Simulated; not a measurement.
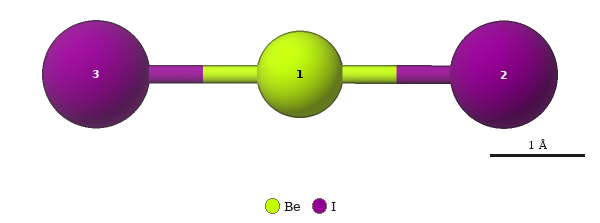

**Figure 1.** The structure as given in the input (ball-and-stick view, seen on its broad side; atoms are numbered from 1 in the order of the input). Sticks mark near contacts. Bond lengths as drawn: Be–I 2.19 Å.

# BeI₂ (charge +1): single-point calculation

- system: BeI₂, charge +1, multiplicity 2
- method: UKS B3LYP-d4/6-311G**

The geometry comes from this level: B3LYP-D4/def2-TZVP.

The input
```yaml
crystal:
  periodic: [false, false, false]
  atoms:
    - {symbol: Be, position_ang: [-0.000049, 0.000683, 0.000591]}
    - {symbol: I, position_ang: [-0.228722, 1.396427, -1.671118]}
    - {symbol: I, position_ang: [0.228770, -1.397119, 1.670527]}
basis:
  gaussian: {orbitals: "6-311G**"}
total_charge: 1
magnetization: {spin_polarized: true, initial_magnetization: 1}
hamiltonian: {xc: {name: B3LYP}, dispersion: d4}
output: {forces: true}
```

Run on 4 threads of Intel Xeon, 31 GiB of memory available, shared host.

Run as:
```bash
dft run in.yaml --threads 4 --pin off --events-out ev --progress --plain --max-ram 3916MiB
```

The program's output
```
Error: [file] can't be read: No such file or directory (os error 2)
```

Outcome

```json
{"quantity": "outcome", "value": "refused by the program"}
```

What went wrong

A setting was made wrong on purpose: basis. The program refused the input: “[file] can't be read: No such file or directory (os error 2)”

Timing: the run behind this (3 atoms in its input) lasted 0.05 s of wall time on 4 threads of Intel Xeon Platinum 8488C. The machine was shared with other jobs. The program was a development build.
